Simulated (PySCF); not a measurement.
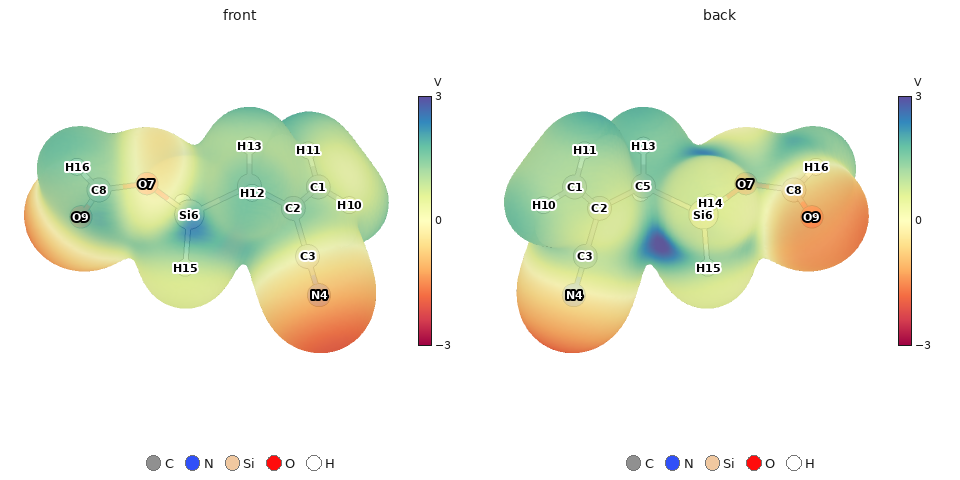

The picture shows: C$_{5}$H$_{7}$NO$_{2}$Si (SMILES C=C(C#N)C[SiH2]OC=O). The electrostatic potential painted on the density surface at 0.004 e/bohr³, seen from the front and from behind; red is negative and blue positive.

Geometry: GFN2-xTB.

All numbers below come from B3LYP/def2-SVPD, SCF density, gas phase (PySCF 2.14.0).

```xyz
16

C    -2.5829    1.0244    0.3405
C    -1.8098   -0.0147    0.0286
C    -2.2603   -1.3285    0.3046
N    -2.6197   -2.3972    0.5115
C    -0.4510    0.0836   -0.5793
Si    0.8785   -0.1437    0.7666
O     2.2713    0.0222   -0.1428
C     3.4595    0.0034    0.4119
O     3.6705   -0.1124    1.5798
H    -3.5490    0.8954    0.7974
H    -2.2657    2.0341    0.1419
H    -0.3326   -0.6848   -1.3455
H    -0.3397    1.0551   -1.0625
H     0.8132    0.9306    1.7529
H     0.8577   -1.4717    1.3658
H     4.2525    0.1133   -0.3480
```

### Describe the electrostatic potential map.

The most negative region (about −1.9 V) lies over N4, the most positive (about +2.6 V) over Si6. N4 is a likely acceptor of a hydrogen bond.

The TDDFT B3LYP/def2-SVPD run behind this (16 atoms in its input) needed 62 s on one thread of Arm Neoverse V1, with a peak memory of 1 GiB. The host was shared with other jobs.
